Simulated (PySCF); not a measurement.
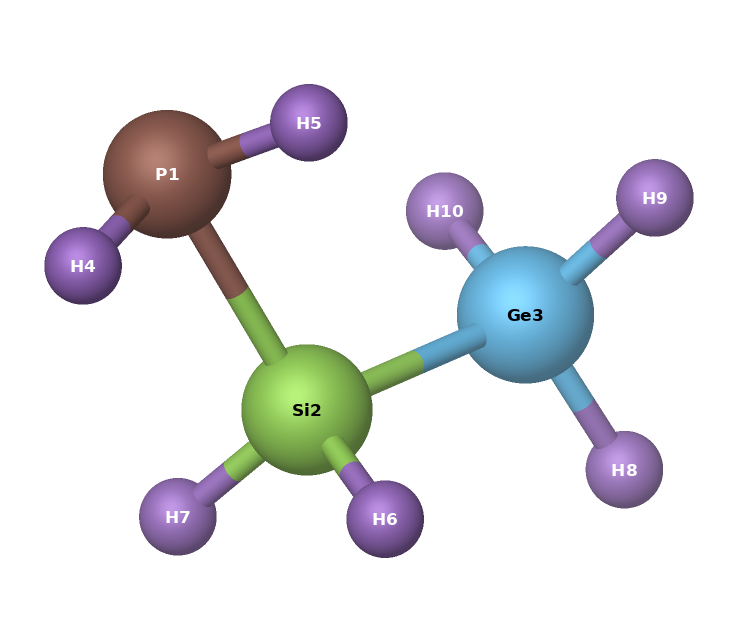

The geometry was computed by an optimisation with PBE0-D3(BJ)/def2-SVP. No frequency run is at hand to confirm it as a minimum. Properties computed with B3LYP/pcJ-1 (pcSseg-1 on Ge) indirect spin-spin coupling, non-relativistic, gas phase (PySCF 2.14.0). Isotopes: 1H, 31P, 29Si.

Give the spin–spin coupling constants of these pairs, with the number of bonds between them: P1/H4, Si2/H6, Si2/H7, P1/H7, Si2/H4, Si2/H10, Si2/H8, Si2/H9, Si2/H5, P1/H9, P1/H8.

```csv
pair,bonds apart,J (Hz)
"P1, H4",1,155.8
"Si2, H6",1,−215.6
"Si2, H7",1,−213.6
"P1, H7",2,31.2
"Si2, H4",2,5.8
"Si2, H10",2,−10.6
"Si2, H8",2,−10.7
"Si2, H9",2,−11.0
"Si2, H5",2,5.9
"P1, H9",3,−1.9
"P1, H8",3,21.4
```

Cost: the PySCF run behind this (10 atoms in its input) took 22 s of wall time on one thread (processor not recorded).
